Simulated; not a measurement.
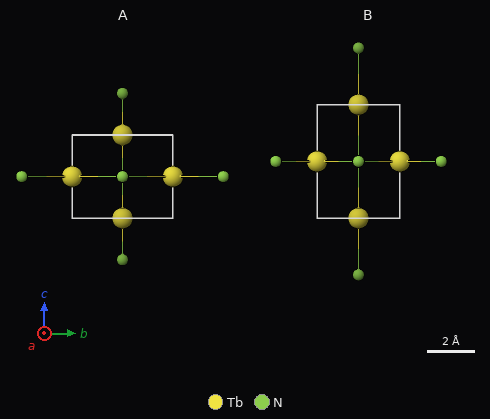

Two geometries of a crystal of Tb2N (a generated structure, set up in P4/mmm) (coarse preliminary run), drawn at one scale. One is the start of a relaxation, the other its converged end. A ball-and-stick model of the cell of the calculation, seen along the a axis.

The calculation used an electronic-structure code, DFT PBE, scalar-relativistic, plane waves, PAW; 4f electrons in the core of a trivalent norm-conserving potential. Set-up: plane-wave cutoff 690 eV; k-point mesh 4 × 4 × 6; occupations gaussian; smearing width 0.1 eV; no spin polarisation; cell and atoms relaxed; force threshold 0.04 eV/Å; at most 70 steps.

Which geometry has the lower energy?

Structure B is the relaxed one. The atoms keep their places relative to the cell (all moves are under 0.005 Å). The drawn cell changes as follows: a = b 4.309 → 3.538 Å (−17.9 %), c 3.556 → 4.851 Å (+36.4 %); the volume changes by −8.1 %. Near-neighbour distances that change, for instance: Tb–Tb 3.556 → 4.851 Å, Tb–Tb 4.309 → 3.538 Å, N–Tb 1.778 → 2.426 Å, N–Tb 3.047 → 2.501 Å. The space group stays P4/mmm (No. 123). After 11 accepted moves (13 points after the start) the energy has fallen by 1842 meV per atom. All forces vanish by symmetry, so only the cell relaxes. Pressure: 24.11 GPa at the start and 0.01 GPa at the end. The SCF was repeated twice at an unchanged geometry on a basis and grid sized afresh for the cell, which shifted the energy by 40.7 meV per atom at most.

Timing: the PBE cell relaxation behind this (3 atoms in its input) needed 1.7 min of wall time on one thread of Intel Xeon at 2.5 GHz (Skylake/Cascade Lake), with a peak memory of 0.38 GiB. The command was `dft run input.yaml --threads 1 --pin off --max-ram 2560MiB --backend cpu --events-out ev --progress --plain --runs-dir out`. The host was shared, and the program was a development build.
